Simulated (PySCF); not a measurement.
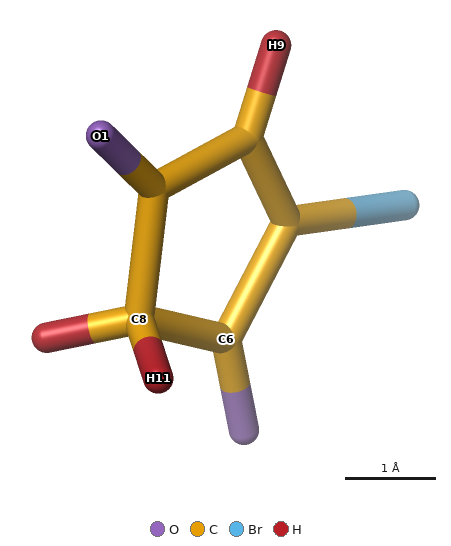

**Figure 1.** The structure (stick view, seen at a tilt; atoms are numbered from 1 in the order of the input).

**Excited-state calculation, with input and output: C5H3BrO2**

C5H3BrO2, SMILES O=C1C=C(Br)C(=O)C1, computed with TDDFT BHandHLYP/def2-SVPD, vertical, gas phase, core orbitals frozen in the response (PySCF 2.14.0).

The geometry comes from this level: GFN2-xTB. It belongs to a series of runs on one base structure; here: BHandHLYP/def2-SVPD; 6 states; grid level 1; damp 0.2.

### The program's output
```
damping 0.20 in the first 6 cycles
final grid: 51008 points
cycle   1  E = -2915.9074467513  dE =  7.632e-01  |g| = 1.080e+00  |ddm| = 5.911e+00
cycle   2  E = -2915.8051734209  dE =  1.023e-01  |g| = 1.364e+00  |ddm| = 4.042e+00
cycle   3  E = -2915.7534475375  dE =  5.173e-02  |g| = 1.445e+00  |ddm| = 4.317e+00
cycle   4  E = -2915.5594924948  dE =  1.940e-01  |g| = 1.749e+00  |ddm| = 5.008e+00
cycle   5  E = -2915.4946482585  dE =  6.484e-02  |g| = 1.832e+00  |ddm| = 5.476e+00
cycle   6  E = -2911.6126751264  dE =  3.882e+00  |g| = 4.152e+00  |ddm| = 8.992e+00
cycle   7  E = -2894.1559648583  dE =  1.746e+01  |g| = 7.738e+00  |ddm| = 2.295e+01
cycle   8  E = -2915.6549669689  dE = -2.150e+01  |g| = 1.633e+00  |ddm| = 2.123e+01
cycle   9  E = -2915.8628425353  dE = -2.079e-01  |g| = 1.030e+00  |ddm| = 4.342e+00
cycle  10  E = -2916.1515327722  dE = -2.887e-01  |g| = 2.418e-01  |ddm| = 2.294e+00
cycle  11  E = -2916.1612166807  dE = -9.684e-03  |g| = 1.403e-01  |ddm| = 5.980e-01
cycle  12  E = -2916.1661133688  dE = -4.897e-03  |g| = 3.977e-02  |ddm| = 3.387e-01
cycle  13  E = -2916.1664177877  dE = -3.044e-04  |g| = 1.204e-02  |ddm| = 7.800e-02
cycle  14  E = -2916.1664468036  dE = -2.902e-05  |g| = 6.258e-03  |ddm| = 3.210e-02
cycle  15  E = -2916.1664551964  dE = -8.393e-06  |g| = 2.318e-03  |ddm| = 1.364e-02
cycle  16  E = -2916.1664567293  dE = -1.533e-06  |g| = 4.434e-04  |ddm| = 8.134e-03
cycle  17  E = -2916.1664567989  dE = -6.967e-08  |g| = 1.580e-04  |ddm| = 2.044e-03
cycle  18  E = -2916.1664568053  dE = -6.390e-09  |g| = 4.057e-05  |ddm| = 4.684e-04
cycle  19  E = -2916.1664568058  dE = -4.748e-10  |g| = 1.578e-05  |ddm| = 1.279e-04
converged SCF energy = -2916.1664568058

Static polarisability (au): isotropic 83.431, principal 52.102 80.696 117.495

Singlet excitations
state   eV       nm        f      main configurations
  1   3.6243    342.1   0.00008   H-1->L 0.89
  2   4.2049    294.9   0.00003   H-2->L 0.48, H-3->L 0.30, H-1->L+1 0.17
  3   5.2248    237.3   0.28806   H->L 0.97
  4   5.5579    223.1   0.00011   H-2->L 0.49, H-3->L 0.38, H-1->L+1 0.09
  5   6.4736    191.5   0.00001   H-1->L+1 0.62, H-3->L 0.28
  6   6.5757    188.5   0.00025   H->L+2 0.85
```

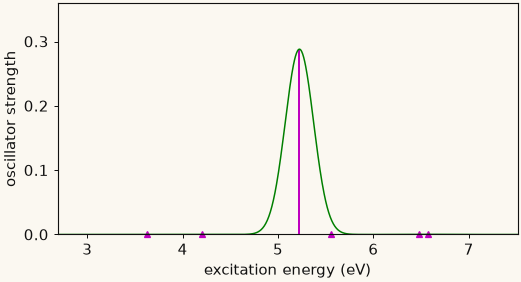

**Figure 2.** Computed excitations as sticks (degenerate states added up, dark ones marked on the axis), with a Gaussian envelope of 0.35 eV full width at half maximum, scaled to the tallest. Of the 6 states the lowest lies at 3.62 eV (f = 0.000); the strongest line is at 5.22 eV, or 237 nm (f = 0.288).

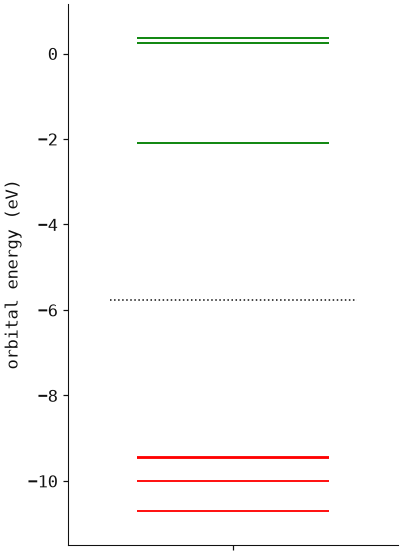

**Figure 3.** Orbital energies near the frontier; the dotted line parts filled from empty levels, and levels within 0.02 eV of each other stand side by side. Highest filled −9.43 eV, lowest empty −2.10 eV, 7.33 eV apart.

This output came from the following input.

### Input
```
{"job": {"kind": "uv", "xc": "BHandHLYP", "basis": "def2-SVPD", "nstates": 6, "ntriplets": 0, "tda": false, "grid": 1, "scf": {"damp": 0.2}}, "charge": 0, "multiplicity": 1}
O     -2.153687     1.220743     0.078656
C     -1.093344     0.657839     0.030731
C      0.210711     1.267361    -0.301789
C      1.179677     0.341669    -0.259917
Br     2.998899     0.578782    -0.594106
C      0.648406    -1.006133     0.105921
O      1.286745    -2.012947     0.214915
C     -0.839071    -0.816816     0.302162
H      0.318760     2.311278    -0.538404
H     -1.411069    -1.449299    -0.379587
H     -1.140602    -1.089806     1.315453
```

The first line tells a small driver script what to run in PySCF; the rest is the geometry in Å.

Launch command:
```bash
OMP_NUM_THREADS=1 python <driver script> task.json out
```

### Results in brief

| quantity | value |
| --- | --- |
| outcome | converged |
| total energy | −2916.166457 hartree |
| HOMO | −9.43 eV |
| LUMO | −2.10 eV |
| dipole moment | 1.08 D |
| mean polarisability | 83.43 a.u. |
| lowest excitation | 3.62 eV |
| hardware | 1 CPU thread, shared host |
| wall time | 26 s |
| peak memory | 0.91 GiB |

### Remarks

Settings chosen away from the usual ones: BHandHLYP/def2-SVPD; 6 states; grid level 1; damp 0.2. Spin–orbit coupling is left out, which matters for the heavy atoms.

Hardware: one thread of Arm Neoverse V2. The machine was shared with other jobs.
